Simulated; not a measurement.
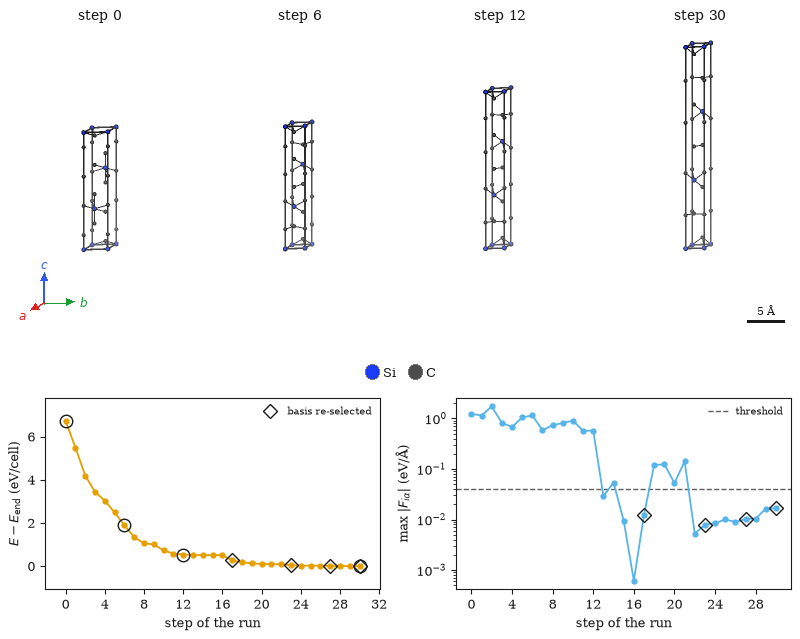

Frames of a relaxation of a crystal of SiC4 (a generated structure, set up in R-3m) (coarse preliminary run), marked on the history of the run. Style: ball-and-stick. Shown: the conventional cell (3 times the calculation's cell), slightly off an axis. Lengths and directions refer to the drawn axes.

These are results of DFT PBE, scalar-relativistic, plane waves, PAW, not measurements.

The input:
```yaml
crystal:
  lattice:
    - [1.68812732, 0.97464076, 5.51340074]
    - [-1.68812732, 0.97464076, 5.51340074]
    - [0.0, -1.94928153, 5.51340074]
  atoms:
    - { symbol: Si, position: [0.0, 0.0, 0.0] }
    - { symbol: C, position: [0.625, 0.625, 0.625] }
    - { symbol: C, position: [0.125, 0.125, 0.125] }
    - { symbol: C, position: [0.875, 0.875, 0.875] }
    - { symbol: C, position: [0.375, 0.375, 0.375] }
basis:
  ecutwfc: 420
kpoints:
  mp_grid: { grid: [6, 6, 6] }
hamiltonian:
  xc: pbe
scf:
  occupations: { method: gaussian, width: 0.1 }
  lower_state_search: "off"
output:
  forces: true
  stress: true
  eigenvalues: true
relax:
  adjacent_minimum: "off"
  f_tol: 0.04
  max_steps: 70
  cell: { stress_tol: 0.4 }
```

Command:
```bash
dft run input.yaml --threads 1 --pin off --max-ram 2560MiB --backend cpu --events-out ev --progress --plain --runs-dir out
```

What happens along the run?

Answer. After 26 accepted moves (30 points after the start) the energy has fallen by 6.728 eV per cell of the calculation. The largest force component goes from 1.2 to 0.017 eV/Å. Pressure: −23.01 GPa at the start and 0.14 GPa at the end. At 4 points the geometry stayed and the basis and grid were re-selected for the new cell (energy shift of 0.244 eV per cell of the calculation at most each time). The largest moves relative to the cell, 1.18 Å, are those of C3 and C4. C3 goes along +c. Si stays in place. The volume changes by +2.6 %, with a = b 3.376 → 2.608 Å (−22.7 %), c 16.540 → 28.433 Å (+71.9 %). Some distances before and after: Si1–C3 2.068 → 4.739 Å, C3–C4 2.387 → 1.506 Å, Si1–Si1 3.376 → 2.608 Å, Si1–C2 2.068 → 1.915 Å. New near contacts form: C3–C4 (2.39 → 1.51 Å). Near contacts open: Si1–C3 (2.07 → 4.74 Å), Si1–C4 (2.07 → 4.74 Å). Bond angles that change, for instance: C2–Si1–C2 109.5° → 85.9°, C2–Si1–C5 70.5° → 94.1°, Si1–C2–Si1 109.5° → 85.9°. The space group stays R-3m (No. 166). The run took 47 s on 1 thread of Arm Neoverse V2, with other jobs on the host, peak memory 0.32 GiB. Energy changes below include the shifts from bases selected anew. From step 0 to 6: C atoms move most (0.62 Å), volume −30.0 %, energy −4.829 eV per cell of the calculation. From step 6 to 12: C atoms move most (0.14 Å), volume +15.5 %, energy −1.356 eV per cell of the calculation. From step 12 to 30: C atoms move most (0.24 Å), volume +26.9 %, energy −0.542 eV per cell of the calculation.

```tsv
step	E − E(0), meV/atom	largest force component, eV/Å	pressure, GPa	volume, Å³/atom	note
0	0.00	1.2377	-23.01	10.886	
1	-245.79	1.1452	-21.28	9.694	
2	-505.02	1.7285	-14.31	8.375	
3	-657.63	0.8204	5.37	7.488	
4	-737.67	0.6767	19.68	7.245	
5	-847.49	1.0487	19.44	7.368	
6	-965.83	1.1508	14.26	7.618	
7	-1075.54	0.5845	8.85	7.871	
8	-1133.54	0.7372	5.29	8.086	
9	-1143.19	0.8136	-10.82	8.815	
10	-1199.48	0.9050	-6.22	8.780	
11	-1227.84	0.5705	0.72	8.791	
12	-1237.08	0.5747	4.33	8.798	
13	-1241.63	0.0292	-0.53	8.910	
14	-1241.98	0.0539	-0.12	8.867	
15	-1242.12	0.0095	0.44	8.819	
16	-1242.11	0.0006	-0.06	8.841	
17	-1290.93	0.0126	3.46	8.841	same geometry, new basis
18	-1308.05	0.1206	2.56	9.154	
19	-1318.69	0.1236	1.31	9.460	
21	-1325.49	0.1417	0.39	9.903	
22	-1325.55	0.0052	-0.04	9.949	
23	-1336.19	0.0080	1.05	9.949	same geometry, new basis
24	-1339.35	0.0085	0.53	10.258	
25	-1340.43	0.0101	0.10	10.566	
26	-1339.92	0.0090	0.02	10.781	
27	-1344.43	0.0102	0.23	10.781	same geometry, new basis
28	-1344.53	0.0105	0.18	11.012	
29	-1344.22	0.0165	0.10	11.168	
30	-1345.51	0.0166	0.14	11.168	same geometry, new basis
```
